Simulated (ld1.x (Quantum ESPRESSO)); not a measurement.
Ce: pseudopotential generation

- system: cerium (Ce, Z = 58), core [Kr] 4d10 4f1, reference valence 5s2 5p6 5d2 6s1 6p0, valence charge 11.
- method: RRKJ potential, PBE, scalar-relativistic, made with ld1.x (Quantum ESPRESSO) 7.5

Input:
```
 &input
   title='Ce', zed=58., rel=1, dft='PBE', iswitch=3,
   config='[Xe] 4f1 5d2 6s1 6p0',
   nld=3, rlderiv=3.05, eminld=-5.0, emaxld=5.0, deld=0.02
 /
 &inputp
   pseudotype=2, tm=.false., rho0=0.01, lloc=0,
   nlcc=.true., new_core_ps=.true., rcore=1.35,
   file_pseudopw='Ce.UPF', file_wfcaegen='ae.wfc', file_wfcncgen='nc.wfc', file_beta='beta', file_chi='chi'
 /
3
5P  2  1   6.00   0.00  1.80  1.80  0.0
5D  3  2   2.00   0.00  2.80  2.80  0.0
5S  1  0   2.00   0.00  2.45  2.45  0.0
 &test
   configts(1)='5s2 5p6 5d2 6s1 6p0'
 /
```

Hardware: 1 CPU thread, shared host.

Command:
```bash
ld1.x < Ce.in > Ce.out
```

The program's output:
```
     Program LD1 v.7.5
     --------------------------- All-electron run ----------------------------

     Ce
     scalar relativistic calculation

     atomic number is 58.00
     dft =PBE   lsd =0 sic =0 latt =0  beta=0.20 tr2=1.0E-14
     Exchange-correlation= PBE
                           (   1   4   3   4   0   0   0)
     mesh =1255 r(mesh) = 100.94310 a.u. xmin = -7.00 dx = 0.01250
     1 Ry =  13.60569312 eV, c = 137.03599908

     n l     nl                  e(Ry)          e(Ha)          e(eV)
     1 0     1S 1( 2.00)     -2959.7664     -1479.8832    -40269.6736
     2 0     2S 1( 2.00)      -473.7969      -236.8984     -6446.3349
     2 1     2P 1( 6.00)      -424.3030      -212.1515     -5772.9368
     3 0     3S 1( 2.00)      -101.9313       -50.9657     -1386.8466
     3 1     3P 1( 6.00)       -86.1928       -43.0964     -1172.7126
     4 0     4S 1( 2.00)       -20.5305       -10.2652      -279.3312
     4 1     4P 1( 6.00)       -15.3933        -7.6966      -209.4360
     3 2     3D 1(10.00)       -63.8435       -31.9218      -868.6356
     5 0     5S 1( 2.00)        -2.8661        -1.4330       -38.9949
     5 1     5P 1( 6.00)        -1.5986        -0.7993       -21.7503
     4 2     4D 1(10.00)        -8.0004        -4.0002      -108.8512
     4 3     4F 1( 1.00)        -0.2783        -0.1391        -3.7863
     5 2     5D 1( 2.00)        -0.1551        -0.0776        -2.1108
     6 0     6S 1( 1.00)        -0.2348        -0.1174        -3.1949
     6 1     6P 1( 0.00)        -0.0774        -0.0387        -1.0534

     final scf error:  5.5E-15 reached in  28 iterations

     Etot =  -17720.854561 Ry,   -8860.427281 Ha, -241104.509039 eV

     Ekin =   18783.272258 Ry,    9391.636129 Ha,  255559.438194 eV
     Encl =  -42932.577396 Ry,  -21466.288698 Ha, -584127.473031 eV
     Eh   =    6846.995721 Ry,    3423.497861 Ha,   93158.122598 eV
     Exc  =    -418.545145 Ry,    -209.272572 Ha,   -5694.596800 eV

     normalization and overlap integrals

     s(1S/1S) =  1.000000  <r> =   0.0246  <r2> =    0.0008  r(max) =   0.0158
     s(2S/2S) =  1.000000  <r> =   0.1052  <r2> =    0.0131  r(max) =   0.0887
     s(2P/2P) =  1.000000  <r> =   0.0924  <r2> =    0.0104  r(max) =   0.0717
     s(3S/3S) =  1.000000  <r> =   0.2786  <r2> =    0.0887  r(max) =   0.2534
     s(3P/3P) =  1.000000  <r> =   0.2767  <r2> =    0.0887  r(max) =   0.2502
     s(4S/4S) =  1.000000  <r> =   0.6373  <r2> =    0.4580  r(max) =   0.5928
     s(4P/4P) =  1.000000  <r> =   0.6747  <r2> =    0.5174  r(max) =   0.6154
     s(3D/3D) =  1.000000  <r> =   0.2536  <r2> =    0.0758  r(max) =   0.2049
     s(5S/5S) =  1.000000  <r> =   1.5223  <r2> =    2.6044  r(max) =   1.3697
     s(5P/5P) =  1.000000  <r> =   1.7721  <r2> =    3.5645  r(max) =   1.5520
     s(4D/4D) =  1.000000  <r> =   0.7441  <r2> =    0.6420  r(max) =   0.6551
     s(4F/4F) =  1.000000  <r> =   1.1205  <r2> =    1.6973  r(max) =   0.7061
     s(5D/5D) =  1.000000  <r> =   3.1774  <r2> =   12.4920  r(max) =   2.2301
     s(6S/6S) =  1.000000  <r> =   4.5420  <r2> =   23.4864  r(max) =   3.8654
     s(6P/6P) =  1.000000  <r> =   6.4359  <r2> =   47.8277  r(max) =   5.2177

     ------------------------ End of All-electron run ------------------------

     --------------------- Generating NC pseudopotential ---------------------

      Generating local pot.: lloc=0, matching radius rcloc =   2.4500

      Computing core charge for nlcc:

       r > 1.35 : true rho core
      Core charge pseudized with two Bessel functions
      Integrated core pseudo-charge :  13.11

      Wfc   5P  rcut= 1.803  Estimated cut-off energy=       54.37 Ry
     l=   1 Node at 0.36405766
      This function has    1 nodes for 0 < r <    1.803

 %%%%%%%%%%%%%%%%%%%%%%%%%%%%%%%%%%%%%%%%%%%%%%%%%%%%%%%%%%%%%%%%%%%%%%%%%%%%%%
     Error in routine compute_phi (1):
     phi has nodes before r_c
 %%%%%%%%%%%%%%%%%%%%%%%%%%%%%%%%%%%%%%%%%%%%%%%%%%%%%%%%%%%%%%%%%%%%%%%%%%%%%%

     stopping ...
```

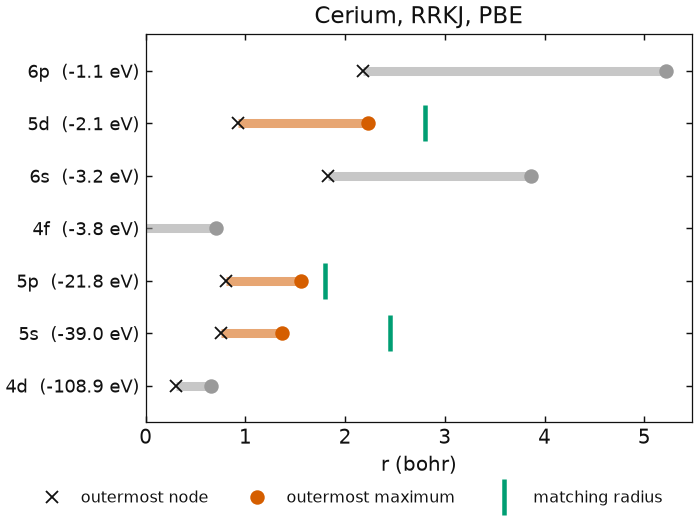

**Figure 1.** Outer shells of the all-electron reference atom: each bar runs from the outermost node (or the nucleus) to the outermost maximum of u(r); the tick is the radius chosen for the pseudo-wave. Shells without a tick have no pseudo-wave of their own. Levels, nodes and maxima are from ld1.x, scalar-relativistic.

- Radii against the shells: 5s: 2.45 bohr, outside the maximum; 5p: 1.80 bohr, outside the maximum; 5d: 2.80 bohr, outside the maximum.

Outcome:

```tsv
quantity	value
outcome	ended with an error
```

Diagnosis:

The generator stopped with the message “compute_phi: phi has nodes before r_c”. In words: the RRKJ expansion in Bessel functions gave a pseudo-wave with a node inside its radius. The open f shell is frozen into the core, so the potential fits one valence alone and carries no f magnetism.

Time and hardware: the calculation behind this lasted 0.13 s of wall time on one thread (processor not recorded).
